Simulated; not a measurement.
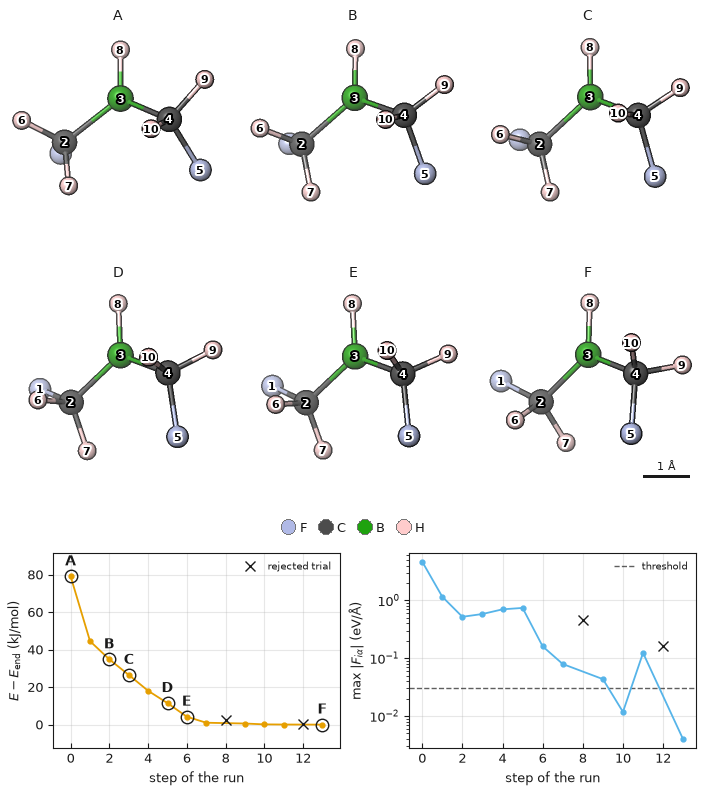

Frames of a relaxation of C$_{2}$H$_{5}$BF$_{2}$ (coarse preliminary run), marked on the history of the run. A ball-and-stick model, seen at a tilt.

The start comes from a force field.

The calculation used an electronic-structure code, RKS PBE-D4/def2-SVP.

The input:
```yaml
crystal:
  periodic: [false, false, false]
  atoms:
    - {symbol: F, position_ang: [-0.382600, -2.290700, -0.613600]}
    - {symbol: C, position_ang: [0.473200, -1.273000, -0.262200]}
    - {symbol: B, position_ang: [-0.304300, -0.128500, 0.540000]}
    - {symbol: C, position_ang: [-0.204500, 1.381800, 0.030300]}
    - {symbol: F, position_ang: [-0.893200, 1.424800, -1.219000]}
    - {symbol: H, position_ang: [1.264500, -1.704700, 0.375600]}
    - {symbol: H, position_ang: [0.971900, -0.843800, -1.169900]}
    - {symbol: H, position_ang: [-0.780200, -0.384400, 1.558800]}
    - {symbol: H, position_ang: [-0.828400, 2.027300, 0.794200]}
    - {symbol: H, position_ang: [0.766800, 1.740000, -0.031200]}
basis:
  gaussian: {orbitals: def2-SVP}
hamiltonian: {xc: pbe, dispersion: d4}
relax: {f_tol: 0.03, max_steps: 200}
```

Run as
```bash
dft run in.yaml --threads 4 --pin off --events-out ev --progress --plain --max-ram 10444MiB
```

**What happens along the run?**

The energy falls by 79.0 kJ/mol in 11 accepted moves (13 points after the start). Largest force component: 4.7 eV/Å at the start, 0.0039 eV/Å at the end. The line search rejected the trial steps at points 8, 12 of the run, counted from 0. The forces were under the threshold at step 10 (counted from 0), but the run went on from there. The atom that moves furthest after the best rigid fit is F5 (1.35 Å). By element the largest moves are F 1.35 Å, H 1.27 Å, C 0.23 Å, B 0.06 Å. Among the contacts that change: C4–H10 1.037 → 1.120 Å, B3–H8 1.153 → 1.217 Å, C4–H9 1.179 → 1.120 Å, B3–C4 1.597 → 1.563 Å. Among the angles between lasting bonds that change: B3–C4–F5 106.1° → 114.7°, H9–C4–H10 110.2° → 104.4°, F1–C2–B3 110.8° → 115.9°. Among other motions, groups turn about C2–B3 by about 60°, B3–C4 by about 60°. The run took 13 s on 4 threads of Arm Neoverse V1, on a shared host. From step 0 to 2: H7 moves most (0.34 Å), energy −44.2 kJ/mol. From step 2 to 3: H6 moves most (0.20 Å), energy −8.28 kJ/mol. From step 3 to 5: F5 moves most (0.39 Å), energy −15.0 kJ/mol. From step 5 to 6: F5 moves most (0.20 Å), energy −7.25 kJ/mol. From step 6 to 13: F5 moves most (0.38 Å), energy −4.21 kJ/mol.
